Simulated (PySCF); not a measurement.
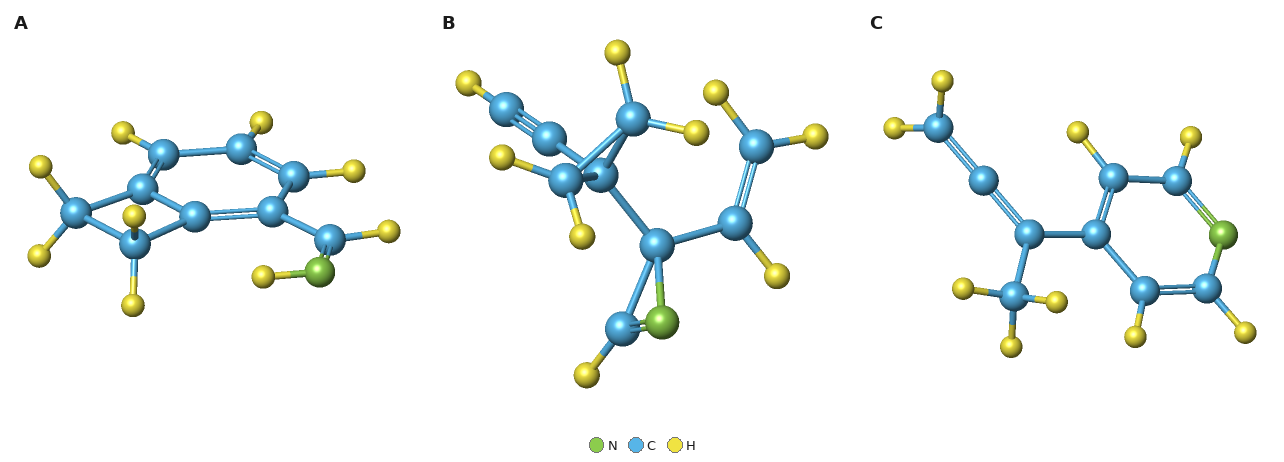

Source: calculation with PySCF.

```xyz
19
charge 0, multiplicity 1
C     0.6972    1.6968    2.3277
C     0.5901    0.9645    1.3674
C     0.4416    0.0826    0.2352
C    -0.8921   -0.6280    0.1557
C    -2.0538    0.1314   -0.3582
C    -2.0777    1.4404   -0.6204
C    -1.1174   -1.8101    0.9696
N    -0.8506   -2.1178   -0.2125
C     1.6631   -0.6593   -0.2598
C     1.1117    0.4596   -1.0718
H     0.7951    2.3486    3.1756
H    -2.9548   -0.4720   -0.5183
H    -2.9883    1.9159   -0.9919
H    -1.2047    2.0785   -0.4613
H    -1.3543   -2.2873    1.9243
H     2.5939   -0.5018    0.2891
H     1.4859   -1.6817   -0.6055
H     1.6551    1.4067   -1.1033
H     0.5544    0.2124   -1.9789
```

### Which panel shows the molecule in this file?

B. The file holds C9H9N, `C#CC1([C@]2(C=C)C=N2)CC1`.

Time and hardware: 3 timed runs behind this (inputs of 19 atoms) took 92 s to 3.5 min of wall time each, on one thread (processor not recorded).
